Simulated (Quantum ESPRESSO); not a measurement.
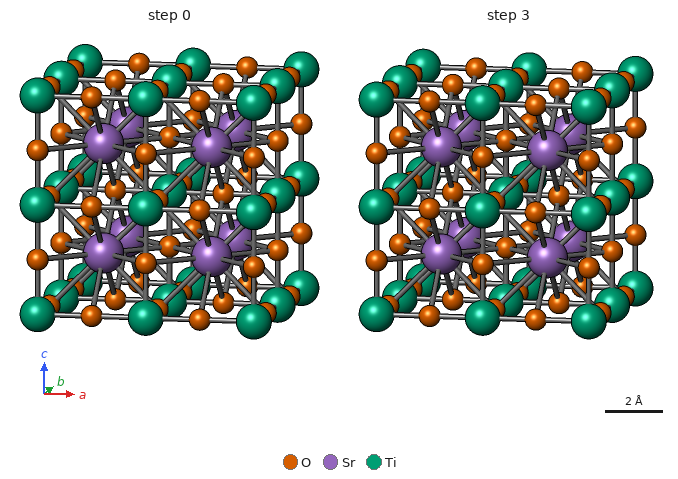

The structure of solid SrTiO3 (a generated structure, set up in Pm-3m) before (left) and after (right) a relaxation, at one scale.

Style: ball-and-stick. Shown: the cell of the calculation, repeated 2 × 2 × 2 with one cell outlined, slightly off an axis.

The run lets cell and atoms move.

The calculation used Quantum ESPRESSO 7.5, Kohn-Sham DFT of a periodic cell, PBEsol, PseudoDojo 0.4.1 SR PBEsol standard.

Input file:
```
&CONTROL
  calculation = 'vc-relax'
  prefix = 'pwscf'
  outdir = './tmp'
  pseudo_dir = './pseudo'
  tprnfor = .true.
  tstress = .true.
  disk_io = 'low'
  nstep = 40
  forc_conv_thr = 0.0004
  etot_conv_thr = 1d-05
/
&SYSTEM
  ibrav = 0
  nat = 5
  ntyp = 3
  ecutwfc = 84
  nbnd = 28
  occupations = 'fixed'
/
&ELECTRONS
  conv_thr = 1d-09
  electron_maxstep = 120
  mixing_beta = 0.5
/
&IONS
  ion_dynamics = 'bfgs'
/
&CELL
  cell_dynamics = 'bfgs'
  press = 90
  press_conv_thr = 0.3
/
ATOMIC_SPECIES
O     15.9990 O.upf
Sr    87.6200 Sr.upf
Ti    47.8670 Ti.upf
CELL_PARAMETERS angstrom
   3.9050000000    0.0000000000    0.0000000000
   0.0000000000    3.9050000000    0.0000000000
   0.0000000000    0.0000000000    3.9050000000
ATOMIC_POSITIONS crystal
O      0.5000000000    0.0000000000    0.0000000000
O      0.0000000000    0.5000000000    0.0000000000
O      0.0000000000    0.0000000000    0.5000000000
Sr     0.5000000000    0.5000000000    0.5000000000
Ti     0.0000000000    0.0000000000    0.0000000000
K_POINTS automatic
9 9 9 0 0 0
```

Launched with:
```bash
OMP_NUM_THREADS=1 pw.x -in pw.in > pw.out
```

**Describe what moved and what it gained.**

The energy rises by 62.2 meV per cell of the calculation in 3 geometry steps. With the target pressure of 9 GPa, the enthalpy E + pV changes by −0.123 eV per cell of the calculation. All forces vanish by symmetry, so only the cell relaxes. Pressure: −2.38 GPa at the start and 9.00 GPa at the end. No atom moves by more than 0.005 Å relative to the cell. The volume changes by −5.5 %, with a = b = c 3.905 → 3.832 Å (−1.9 %). Some distances before and after: Sr–Ti 3.382 → 3.318 Å, O–Sr 2.761 → 2.709 Å, O–Ti 1.952 → 1.916 Å. The space group stays Pm-3m (No. 221).

Cost: the PBEsol cell relaxation behind this (5 atoms in its input) needed 4.6 min on one thread of Intel Xeon Platinum 8375C (Ice Lake). The host was shared, so the time is rough.
